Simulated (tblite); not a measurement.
**Nudged elastic band of C5H7NO2**

System: C5H7NO2.
Method: GFN2-xTB climbing-image nudged elastic band, gas phase (tblite 0.8.0).

It belongs to a series of runs on one base structure; here: H on C replaced by COOH.

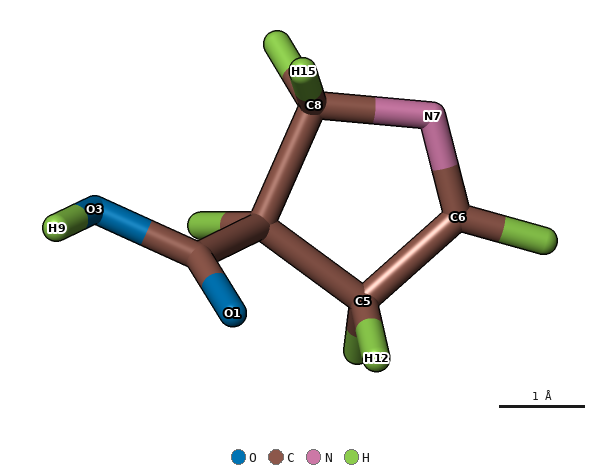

Fig. 1: The structure (stick view, seen at a tilt; atoms are numbered from 1 in the order of the input).

**Input file**
```
{"job": {"kind": "neb", "xc": "GFN2-xTB", "basis": "xTB", "atoms": [2, 1, 3, 4], "turn": 120}, "charge": 0, "multiplicity": 1}
O      1.768155    -0.661149    -1.278982
C      1.459568    -0.570716    -0.121175
O      2.360606    -0.606175     0.869814
C      0.064071    -0.376690     0.410429
C     -1.014057    -0.705265    -0.629264
C     -1.785510     0.580393    -0.704371
N     -1.351079     1.534851    -0.011819
C     -0.177675     1.142977     0.712990
H      3.257227    -0.699069     0.510127
H     -0.039269    -0.956769     1.327744
H     -1.649115    -1.543400    -0.344235
H     -0.561190    -0.927133    -1.599239
H     -2.660514     0.696951    -1.322951
H     -0.331610     1.330824     1.776725
H      0.655979     1.768360     0.382294
```

The first line tells a small driver script what to run in tblite; the rest is the geometry in Å.

Hardware: 1 CPU thread, shared host.

Launched with:
```bash
OMP_NUM_THREADS=1 python <driver script> task.json out
```

**Output**
```
image   E - E0 / eV
  0      -0.0000
  1       0.0062
  2       0.0190
  3       0.0315
  4       0.0385
  5       0.0417
  6       0.0451
  7       0.0493
  8       0.0481
```

**Summary**

```json
{"quantity": "outcome", "value": "converged"}
{"quantity": "forward barrier", "value": "0.049 eV"}
{"quantity": "wall time", "value": "2.9 s"}
{"quantity": "peak memory", "value": "0.18 GiB"}
```

Hardware: one thread of Intel Xeon at 2.7 GHz. The machine was shared with other jobs.
